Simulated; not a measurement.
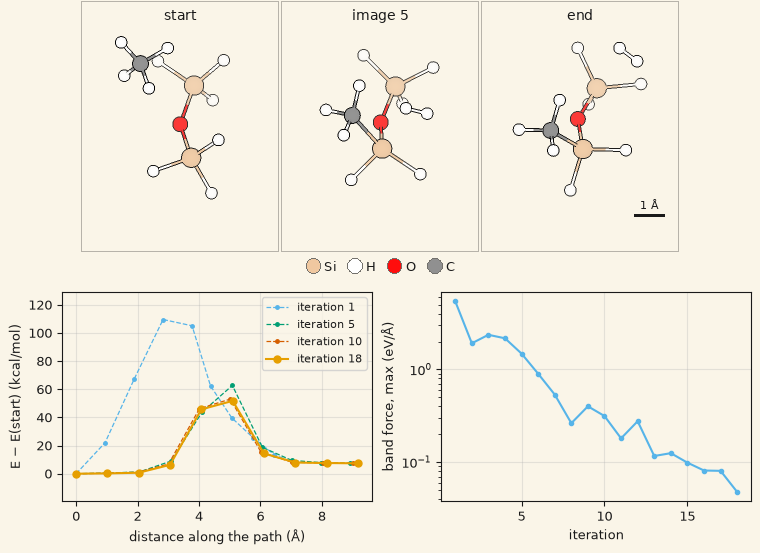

NEB run on CH₁₀OSi₂, made up of Si₂H₆O and CH₄. Images are numbered from 0 (start) to 9 (end). The plot follows the band through its iterations. The picture is a ball-and-stick view, seen from a free direction.

All numbers below come from RKS B3LYP-D4/def2-SVP. Run with 8 movable images; no climbing image; force threshold 0.05 eV/Å; iteration limit 60; starting path through a guess of the saddle point.

**Judge this run.**

The run is converged, with reservations. The band converged in 18 iterations. The largest component of the band force went from 5.4 to 0.048 eV/Å. No image climbed, so unless symmetry puts the highest image on the saddle point, the true maximum along this path can be higher. The first iteration put the highest image at 109.6 kcal/mol. The energy climbs by 51.8 kcal/mol to image 5 and then falls by 44.4 kcal/mol, so the end point sits at +7.4 kcal/mol.

Limits of the set-up: the start holds two separate molecules, 2.9 Å apart at their closest, whose relative position is a soft coordinate.

Timing: the B3LYP-D4/def2-SVP path search behind this (14 atoms in its input) took 6.9 min of wall time on 2 threads of Arm Neoverse V1, with a peak memory of 0.25 GiB. Command: `dft run input.yaml --threads 2 --pin off --max-ram 3072MiB --backend cpu --events-out ev --progress --plain --runs-dir out`. The host was shared, and the program was a development build.
